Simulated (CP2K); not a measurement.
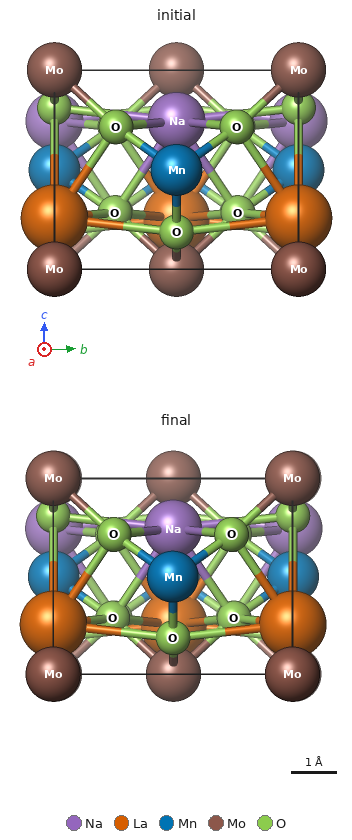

The structure of solid NaLaMnMoO₆ (a generated structure, set up in Cm) before (top) and after (bottom) a relaxation, at one scale.

A ball-and-stick model of the conventional cell (2 times the calculation's cell), seen along the a axis. Lengths and directions refer to the drawn axes.

The run lets cell and atoms move.

All numbers below come from CP2K 2026.2, Kohn-Sham DFT of a periodic cell, LDA, GTH-PADE with UZH-DZVP basis (short-range sets on d metals). Settings: k-point mesh 5 × 5 × 5; occupations fermi-dirac; smearing width 0.05 eV; target pressure 0 GPa; optimiser BFGS; collinear spin.

**Summarise the run.**

The run was cut off at its time limit before the relaxation converged, so the last structure is only a point on the way. The largest moves relative to the cell, 0.014 Å, are those of O atoms. Largest moves by element: O 0.014 Å, La 0.008 Å, Mo 0.005 Å, Mn 0.002 Å, Na 0.001 Å. Cell: a 9.445 → 9.332 Å (−1.2 %), b 5.474 → 5.368 Å (−1.9 %), c 5.485 → 5.417 Å (−1.2 %), α 90.0° → 90.1°, β 125.4° → 125.8°. Volume −4.8 %. Among the contacts that change: La–O 2.940 → 2.873 Å, La–Mn 3.389 → 3.322 Å, La–Mo 3.347 → 3.282 Å, La–Mn 3.337 → 3.281 Å. Within 0.06 Å the space group is Cm at the start and Cm at the end; at a tighter tolerance small leftover displacements or strains of the cell lower it. Over 6 geometry steps the energy falls by 13.3 meV per atom. The largest force component goes from 0.24 to 0.076 eV/Å. Pressure: −8.05 GPa at the start and −0.14 GPa at the end.

Run time: the LDA cell relaxation behind this (10 atoms in its input) was stopped at its time limit after 41 min of wall time on 6 MPI ranks of Arm Neoverse V1. Command: `OMP_NUM_THREADS=1 mpirun -n 6 cp2k.psmp -i nalamnmoo6_vcrelax.inp -o nalamnmoo6_vcrelax.out`. The host was shared, so the time is rough.
